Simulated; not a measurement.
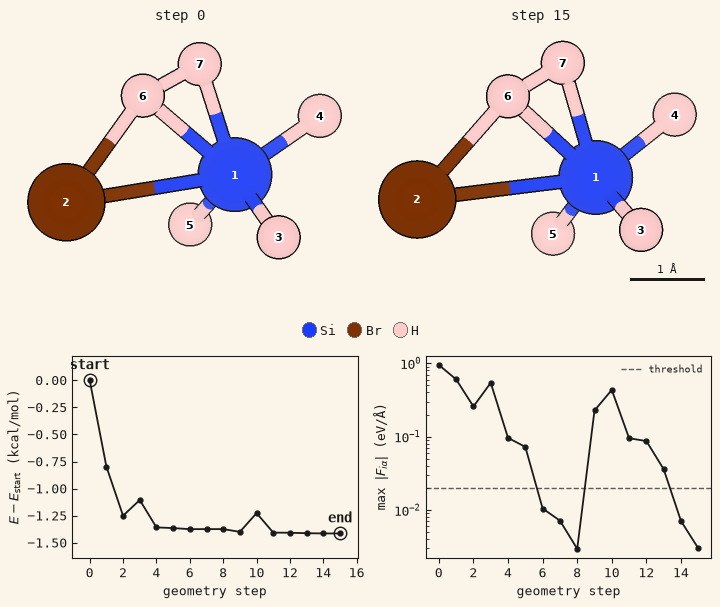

First and last geometry of a saddle-point search of SiH$_{5}$Br, with the history of the run. The picture is a ball-and-stick view, seen at a tilt.

All numbers below come from RKS PBE0-D4/def2-SVP.

Input file:
```yaml
crystal:
  periodic: [false, false, false]
  atoms:
    - {symbol: Si, position_ang: [-0.452934, -0.212390, 0.164662]}
    - {symbol: Br, position_ang: [1.268239, 0.168576, -1.751851]}
    - {symbol: H, position_ang: [-1.475177, 0.350423, -0.778406]}
    - {symbol: H, position_ang: [-1.044172, -0.045104, 1.538468]}
    - {symbol: H, position_ang: [-0.110431, -1.685655, 0.082672]}
    - {symbol: H, position_ang: [1.068546, 0.722911, -0.009350]}
    - {symbol: H, position_ang: [0.618734, 0.818608, 0.809103]}
basis:
  gaussian: {orbitals: def2-SVP}
hamiltonian: {xc: pbe0, dispersion: d4}
saddle:
  f_tol: 0.02
  max_steps: 40
  mode_guess:
    - [-0.1089, 0.0006, 0.4249]
    - [0.3020, 0.2111, 0.0042]
    - [0.1640, 0.1049, 0.0495]
    - [-0.3072, -0.0232, 0.2427]
    - [0.1056, 0.1012, 0.0112]
    - [-0.0423, -0.1650, -0.5823]
    - [-0.1132, -0.2296, -0.1503]
```

Launched with:
```bash
dft run in.yaml --threads 2 --pin off --events-out ev --progress --plain --max-ram 4352MiB
```

**Read the history and describe the run.**

It converged. Br2 moves most after the best rigid fit: 0.19 Å. By element the largest moves are Br 0.19 Å, H 0.18 Å, Si 0.06 Å. Among the contacts that change: Si1–H7 1.621 → 1.729 Å, Si1–Br2 2.604 → 2.676 Å, Si1–H6 1.794 → 1.841 Å, Br2–H6 1.839 → 1.876 Å. Bond angles that change, for instance: H3–Si1–H7 117.5° → 105.2°, H5–Si1–H7 119.4° → 129.3°, Br2–Si1–H4 156.2° → 151.5°. After 15 geometry steps the energy has fallen by 1.41 kcal/mol. Largest force component: 0.95 eV/Å at the start, 0.003 eV/Å at the end. The forces were under the threshold at step 6 (counted from 0), but the run went on from there. The run took of the order of 110 core-seconds on a shared host.
